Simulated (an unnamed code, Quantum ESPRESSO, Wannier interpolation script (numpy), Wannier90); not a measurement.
# free-standing triangular Mo monolayer, spacing 2.904 A: intrinsic spin Hall effect, part 2 of 2

Wanted: a Wannier model of free-standing triangular Mo monolayer, spacing 2.904 A with spin–orbit coupling and its spin Hall conductivity.

Quantum ESPRESSO and Wannier90; PBE, plane waves, spinors with spin–orbit coupling; Wannier interpolation.

So far. Step 2 (Self-consistent run): The largest moment falls to 0.13 μB, under the 0.15 μB that was set as the limit, so the next steps treat the state as non-magnetic and average over time reversal.

**7. Check of the interpolation**

Level of this step: PBE plane-wave DFT on spinors with spin-orbit coupling, PseudoDojo norm-conserving fully relativistic potentials; Wannier interpolation (Wannier90).

Before any sum the model is held against the path.

The input, w.win:

```
(the same file with)
geninterp = true
```

Launch:

```
> OMP_NUM_THREADS=1 postw90.x w > geninterp.out
```

Output:

```text
[excerpt: banners, tables of k-points and intermediate centres left out]
                                    SYSTEM
                                    ------
                              Lattice Vectors (Ang)
                    a_1     2.904000   0.000000   0.000000
                    a_2    -1.452000   2.514938   0.000000
                    a_3     0.000000   0.000000  14.000000
                   Unit Cell Volume:     102.24732  (Ang^3)
                        Reciprocal-Space Vectors (Ang^-1)
                    b_1     2.163631   1.249173  -0.000000
                    b_2     0.000000   2.498346   0.000000
                    b_3     0.000000  -0.000000   0.448799
 *----------------------------------------------------------------------------*
 |   Site       Fractional Coordinate          Cartesian Coordinate (Ang)     |
 +----------------------------------------------------------------------------+
 | mo   1   0.00000   0.00000   0.50000   |    0.00000   0.00000   7.00000    |
 *----------------------------------------------------------------------------*
 *-------------------------------- POSTW90 -----------------------------------*
 |  Number of Wannier Functions               :                18             |
 |  Number of electrons per state             :                 1             |
 |  Scissor shift applied to conduction bands :             0.000             |
 |  Number of valence bands                   :       not defined             |
 |  Fermi energy (eV)                         :             0.000             |
 |  Output verbosity (1=low, 5=high)          :                 1             |
 |  Timing Level (1=low, 5=high)              :                 1             |
 |  Optimisation (0=memory, 3=speed)          :                 3             |
[... cut ...]
 *----------------------------------------------------------------------------*
 *----------------------------------------------------------------------------*
 *------------------------Generic Band Interpolation--------------------------*
 |  Compute Properties at given k-points      :                 T             |
 |  Calculate band gradients                  :                 F             |
 |  Write data into a single file             :                 T             |
 *----------------------------------------------------------------------------*
 *---------------------------------- K-MESH ----------------------------------*
 +----------------------------------------------------------------------------+
 |                    Distance to Nearest-Neighbour Shells                    |
 |                    ------------------------------------                    |
 |          Shell             Distance (Ang^-1)          Multiplicity         |
 |          -----             -----------------          ------------         |
 +----------------------------------------------------------------------------+
 | The b-vectors are chosen automatically                                     |
 | The following shells are used:                       1,  2                 |
 +----------------------------------------------------------------------------+
 |                        Shell   # Nearest-Neighbours                        |
 |                        -----   --------------------                        |
 |                          1               2                                 |
 |                          2               6                                 |
 +----------------------------------------------------------------------------+
 | Completeness relation is fully satisfied [Eq. (B1), PRB 56, 12847 (1997)]  |
 +----------------------------------------------------------------------------+
 |                  b_k Vectors (Ang^-1) and Weights (Ang^2)                  |
 |                  ----------------------------------------                  |
 |            No.         b_k(x)      b_k(y)      b_k(z)        w_b           |
 |            ---        --------------------------------     --------        |
 +----------------------------------------------------------------------------+
 |                           b_k Directions (Ang^-1)                          |
 |                           -----------------------                          |
 |            No.           x           y           z                         |
 |            ---        --------------------------------                     |
 +----------------------------------------------------------------------------+
 Reading restart information from file w.chk :
 written on   at 00:05:50 ... done
 *---------------------------------------------------------------------------*
 |                      Generic Band Interpolation routines                  |
 *---------------------------------------------------------------------------*
 |                                All done.                                  |
 *---------------------------------------------------------------------------*
 All done: postw90 exiting
```

On 1 MPI rank of AMD EPYC 9R14 (Zen 4), shared host.

Wannier model against the run's bands. Electronic bands along the path, in eV, zero at the Fermi level; # counts the bands kept:

```csv
point,#4,#5,#6,#7,#8,#9,#10,#11
Γ,-1.02,-0.31,-0.24,-0.12,-0.05,0.78,0.92,1.83
M,-1.88,0.47,0.79,1.18,1.26,2.87,2.91,3.63
K,-0.80,-0.72,-0.67,-0.66,-0.65,0.65,0.97,8.24
Γ,-1.02,-0.31,-0.24,-0.12,-0.05,0.78,0.92,1.83
```

The same for DFT:

```csv
point,#4,#5,#6,#7,#8,#9,#10,#11
Γ,-1.02,-0.31,-0.24,-0.12,-0.05,0.78,0.92,1.83
M,-1.85,0.48,0.80,1.16,1.24,2.80,2.85,3.63
K,-0.82,-0.74,-0.69,-0.68,-0.67,0.64,0.96,7.81
Γ,-1.02,-0.31,-0.24,-0.12,-0.05,0.78,0.92,1.83
```

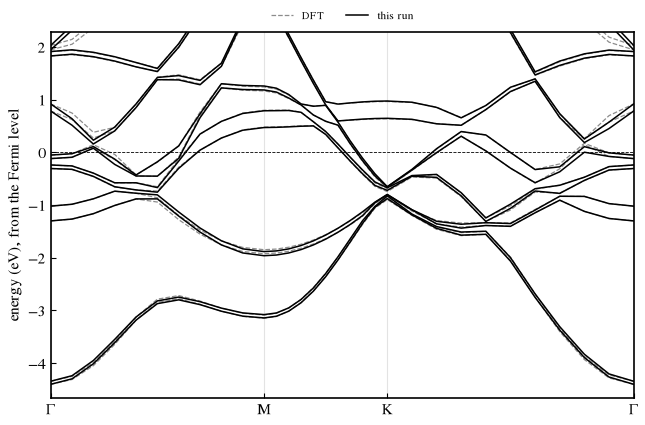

Electronic bands along the path; dashed: DFT.

Read from the output:

| Quantity | Value |
| --- | --- |
| miss along the path near the Fermi energy, r.m.s. | 0.0204 eV |
| miss along the path near the Fermi energy, largest | 0.1496 eV |

**8. Interpolation on dense meshes**

The spin Berry curvature peaks sharply where spin–orbit coupling splits states near the Fermi energy, so the sum is repeated on finer meshes, and a temperature smooths the occupation step.

A script takes Wannier90's subspace and gauge as they are, with no iterations of its own, and reads the exact spin matrices. Pairs of states closer than 0.02 eV are damped in the spin and orbital sums (the key broadening serves the optics alone). Meshes are rounded to multiples of the Wannier mesh, and the results are averaged over the point group, which imposes its zeros and equalities. The cell holds 14.0 Å along the normal, vacuum included. Logs give S/cm of that cell; tables and results give the sheet's conductance, and components with a current or field along the normal have no meaning. The axis is that of the majority spin, which the programs print as a positive magnetization.

The input, berry.in:

```
seed = w
model = wannier90
reduce_mesh = true
fermi_energy = -0.77575
temperature = 300
threads = 4
electrons = 6
meshes = 65 65 1  140 140 1  210 210 1
outer_window = -5.38 28.96
frozen_window = -5.38 2.22
broadening = 0.05
```

Launch:

```
> python berry.py berry.in
```

Output:

```text
Wannier interpolation of Berry-phase quantities

 bands 81, functions 18, k-points 25 (5 5 1), neighbours 8
 states in the outer window: 76 to 80; frozen: 10 to 14
 subspace: Omega_I = 19.1059 A^2 [...]; least singular value of the projections 7.79e-02; [...]; share on the trial orbitals 0.9843
 total spread 32.1187 A^2
   n      centre (A)                     spread (A^2)
   1    0.0000    0.0000    7.0000     2.4468
   2    0.0000    0.0000    7.0000     2.4944
   3    0.0000    0.0000    7.0000     2.6300
   4    0.0000    0.0000    7.0000     2.6455
   5    0.0000    0.0000    7.0000     2.7414
   6    0.0000    0.0000    7.0000     2.8374
[...]
sums are averaged over 48 operations of the point group (24 with time reversal)
 Fermi level of the model for 6 electrons at 300 K: -0.7799 eV (-4 meV from the typed one)
 model ready after 1 s

 anomalous Hall conductivity at the Fermi level (S/cm)
   mesh            T = 0: yz          zx          xy    |  T: yz          zx          xy       seconds   points summed
   65   65    1          0.0         0.0         0.0  |         0.0         0.0         0.0       0.5      4225
  140  140    1          0.0         0.0         0.0  |         0.0         0.0         0.0       0.3      2000
  210  210    1          0.0         0.0         0.0  |         0.0         0.0         0.0       0.5      4225
 mesh 65 65 1: spin Hall z:xy x:yz y:zx    -160.7       2.8      -0.4; orbital    1389.5    -348.8    1049.0; Nernst   0.000   0.000   0.000
 mesh 140 140 1: spin Hall z:xy x:yz y:zx    -154.8       2.7       0.0; orbital    1405.3    -348.7    1127.3; Nernst   0.000   0.000   0.000
 mesh 210 210 1: spin Hall z:xy x:yz y:zx    -145.6       2.7       0.6; orbital    1410.9    -348.7    1148.8; Nernst   0.000   0.000   0.000
 largest part removed by the averaging on the shifted mesh 65 65 1 (noise of model and mesh): ahc 112, shc 1, ohc 231

 at the Fermi level, T = 300 K: states below 6.000, density of states 2.357 /eV a cell
[...]
plasma energies xx yy zz (eV):    5.138    5.138    0.000
[...]
spin Hall conductivity ((hbar/e) S/cm); rows current, columns field
   x         0.0        0.0        0.0
             0.0        0.0        2.7
             0.0       -0.6        0.0
   y         0.0        0.0       -2.7
             0.0        0.0        0.0
             0.6        0.0        0.0
   z         0.0     -145.6        0.0
           145.6        0.0        0.0
             0.0        0.0        0.0
 orbital (atom-centred) Hall conductivity ((hbar/e) S/cm); rows current, columns field
   x         0.0        0.0        0.0
             0.0        0.0     -348.7
             0.0    -1148.8        0.0
   y         0.0        0.0      348.7
             0.0        0.0        0.0
          1148.8        0.0        0.0
   z         0.0     1410.9        0.0
         -1410.9        0.0        0.0
             0.0        0.0        0.0
[...]
done after 2 s
```

Elapsed: 2.2 s, on 4 threads; peak memory 0.15 GiB; 5.8 s of CPU time.

The model follows the run's bands within 1.5 eV of the Fermi energy to 20 meV r.m.s. and 150 meV at worst, inside the 50 and 400 meV that were set as limits.

On the meshes from coarse to fine the spin Hall component z:xy at 300 K reads -0.581, -0.559 and -0.526 (hbar/e) e²/h. The last step changes it by about 6 %, in the same direction as the step before and not much less, so it is still drifting.

T = 300 K, mesh [210, 210, 1]. Table of spin Hall conductivity, z:xy by shift of the Fermi energy, zero at the neutral filling:

```csv
shift of the Fermi energy (eV),"spin Hall conductivity, z:xy ((hbar/e) e²/h)"
-1.4,-0.166
-1.2,0.463
-1.0,0.27
-0.8,-0.275
-0.6,-0.712
-0.4,-0.754
-0.2,-1.16
0.0,-0.526
0.2,-0.288
0.4,0.184
0.6,0.364
0.8,-0.248
1.0,-0.137
1.2,-0.228
1.4,-0.0410
```

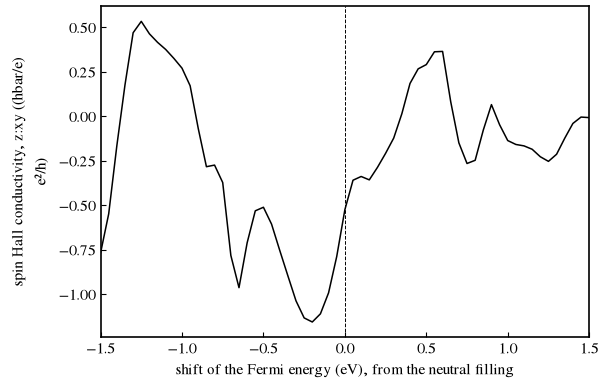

Spin Hall conductivity, z:xy against shift of the Fermi energy.

The orbital current is built from atom-centred L of all projected shells; its size, and at times its sign, hang on that choice and on the model.

T = 300 K, mesh [210, 210, 1]. Table of orbital Hall conductivity, z:xy by shift of the Fermi energy, zero at the neutral filling:

```csv
shift of the Fermi energy (eV),"orbital Hall conductivity, z:xy ((hbar/e) e²/h)"
-1.4,2.61
-1.2,2.92
-1.0,3.14
-0.8,3.88
-0.6,4.13
-0.4,4.17
-0.2,4.75
0.0,5.10
0.2,4.50
0.4,4.67
0.6,3.82
0.8,4.70
1.0,5.02
1.2,5.13
1.4,5.31
```

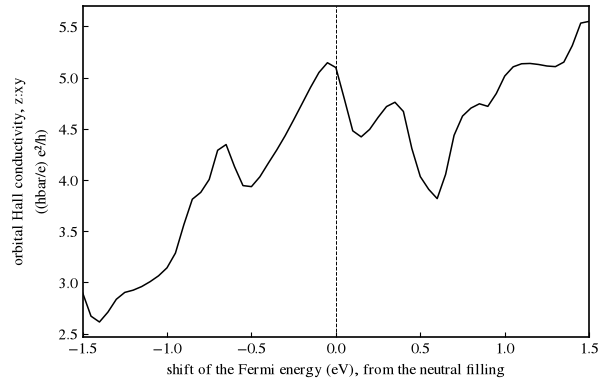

Orbital Hall conductivity, z:xy, plotted against shift of the Fermi energy.

**9. Spin Hall conductivity by postw90**

postw90 gives one component by its own formula, as a check of size and sign.

The input, w.win:

```
(the same file with)
berry = true
berry_task = shc
shc_method = qiao
berry_kmesh = 60 60 1
shc_alpha = 1
shc_beta = 2
shc_gamma = 3
kubo_adpt_smr = false
kubo_smr_fixed_en_width = 0.05
fermi_energy_min = -1.7758
fermi_energy_max = 0.2242
fermi_energy_step = 0.1
```

Launch:

```
> OMP_NUM_THREADS=1 mpirun -n 4 postw90.x w > shc.out
```

Output:

```text
[excerpt: banners, tables of k-points and intermediate centres left out]
                                    SYSTEM
                                    ------
                              Lattice Vectors (Ang)
                    a_1     2.904000   0.000000   0.000000
                    a_2    -1.452000   2.514938   0.000000
                    a_3     0.000000   0.000000  14.000000
                   Unit Cell Volume:     102.24732  (Ang^3)
                        Reciprocal-Space Vectors (Ang^-1)
                    b_1     2.163631   1.249173  -0.000000
                    b_2     0.000000   2.498346   0.000000
                    b_3     0.000000  -0.000000   0.448799
 *----------------------------------------------------------------------------*
 |   Site       Fractional Coordinate          Cartesian Coordinate (Ang)     |
 +----------------------------------------------------------------------------+
 | mo   1   0.00000   0.00000   0.50000   |    0.00000   0.00000   7.00000    |
 *----------------------------------------------------------------------------*
 *-------------------------------- POSTW90 -----------------------------------*
 |  Number of Wannier Functions               :                18             |
 |  Number of electrons per state             :                 1             |
 |  Scissor shift applied to conduction bands :             0.000             |
 |  Number of valence bands                   :       not defined             |
 |  Fermi energy     :      21 steps from   -1.776 to    0.224 eV             |
 |  Output verbosity (1=low, 5=high)          :                 1             |
 |  Timing Level (1=low, 5=high)              :                 1             |
 |  Optimisation (0=memory, 3=speed)          :                 3             |
[... cut ...]
 | Completeness relation is fully satisfied [Eq. (B1), PRB 56, 12847 (1997)]  |
 +----------------------------------------------------------------------------+
 |                  b_k Vectors (Ang^-1) and Weights (Ang^2)                  |
 |                  ----------------------------------------                  |
 |            No.         b_k(x)      b_k(y)      b_k(z)        w_b           |
 |            ---        --------------------------------     --------        |
 +----------------------------------------------------------------------------+
 |                           b_k Directions (Ang^-1)                          |
 |                           -----------------------                          |
 |            No.           x           y           z                         |
 |            ---        --------------------------------                     |
 +----------------------------------------------------------------------------+
 Reading restart information from file w.chk :
 written on   at 00:05:50 ... done
 Reading overlaps from w.mmn in get_AA_R
 Computed and read Wannier centres different. This can happen for guiding_centres=T
 Reading spin matrices from w.spn in get_SS_R : Created
 Reading spin matrices from w.spn in get_SHC_R : Created
 Reading overlaps from w.mmn in get_SHC_R
 Properties calculated in module  b e r r y
   * Spin Hall Conductivity
     Qiao's SHC (Phys.Rev.B 98.214402)
     Fermi energy scan
 Calculation started
 Interpolation grid: 60 60 1
 Using fixed smearing
       fixed smearing width    0.050 eV
 Output data files related to Spin Hall conductivity:
   * w-shc-fermiscan.dat
 All done: postw90 exiting
```

Hardware: 4 MPI ranks.

T = 0 K, mesh [60, 60, 1]. Spin Hall conductivity, z:xy against shift of the Fermi energy, zero at the Fermi energy typed for the model:

```csv
shift of the Fermi energy (eV),"spin Hall conductivity, z:xy ((hbar/e) e²/h)"
-1.000,0.199
-0.900,0.171
-0.800,-0.924
-0.700,-1.14
-0.600,-0.558
-0.500,-0.441
-0.400,-0.744
-0.300,-1.04
-0.200,-1.14
-0.100,-0.969
0.000,-0.604
0.100,-0.188
0.200,-0.277
0.300,-0.132
0.400,0.08
0.500,0.151
0.600,0.24
0.700,-0.169
0.800,-0.16
0.900,-0.077
1.000,-0.17
```

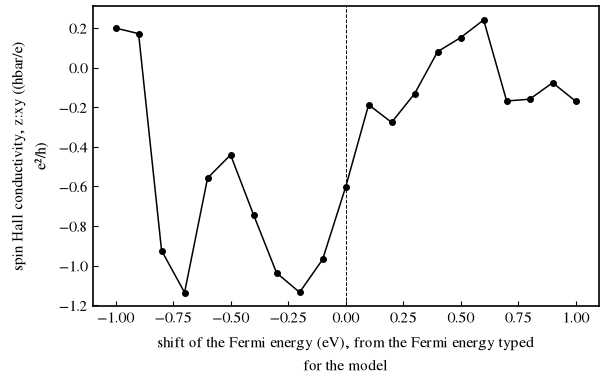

Spin Hall conductivity, z:xy, plotted against shift of the Fermi energy.

The scan is centred on the Fermi energy typed for the model. At zero temperature and on this coarse mesh it is a rough check: at zero shift it gives -0.604 against -0.526 from the script's dense sum.

**10. Size in conductance quanta**

The log gives -145.6 (ħ/e) × S/cm for a cell 14.00 Å high. A sheet's conductance is that value times the height: -145.6 S/cm × 14.00×10⁻⁸ cm = -2.038×10⁻⁵ S. One quantum is e²/h = 3.874×10⁻⁵ S, so the sheet carries -0.526 (ħ/e) × e²/h, whatever the vacuum.

**11. Results**

* state: non-magnetic
* spin Hall conductivity z:xy (spin:current,field) at 300 K: -0.526 (hbar/e) e²/h
* orbital Hall conductivity z:xy at 300 K, atom-centred L of all projected shells: 5.10 (hbar/e) e²/h
* Wannier functions: 18, miss along the path 20 meV r.m.s. near the Fermi energy

The spin Hall conductivity z:xy is -0.526 (hbar/e) e²/h. Within ±1.0 eV this spin Hall component is largest in size, about -1.2, with the Fermi energy shifted by -0.20 eV, and it changes sign in that range; away from zero shift the mesh wasn't checked. Only the intrinsic part is computed; wherever there are carriers, scattering adds side-jump and skew parts of either sign. The typed moments were lost or fell under 0.15 μB, so the values are those of a state taken as non-magnetic. The atoms were not relaxed.

[Logs and program files are shortened in this print: banners, set-up blocks, solver, clock and traceback lines can be left out without a mark of their own.]

[Logs are printed without paths, hosts, clocks, repeated set-up lines and the standing remarks that a program may print on its own settings, such as how far it seeks lower states.]

[Hosts, paths, dates, database ids (printed as entryN), source tags and the programs' standing remarks are cut or masked in the printed files.]

[Where a cell is said to come from a database of computed structures, the database is the Materials Project.]

[Lattice constants of own cells that a recipe calls measured were typed without a cited source.]

[This study's Quantum ESPRESSO runs used version 7.5.]
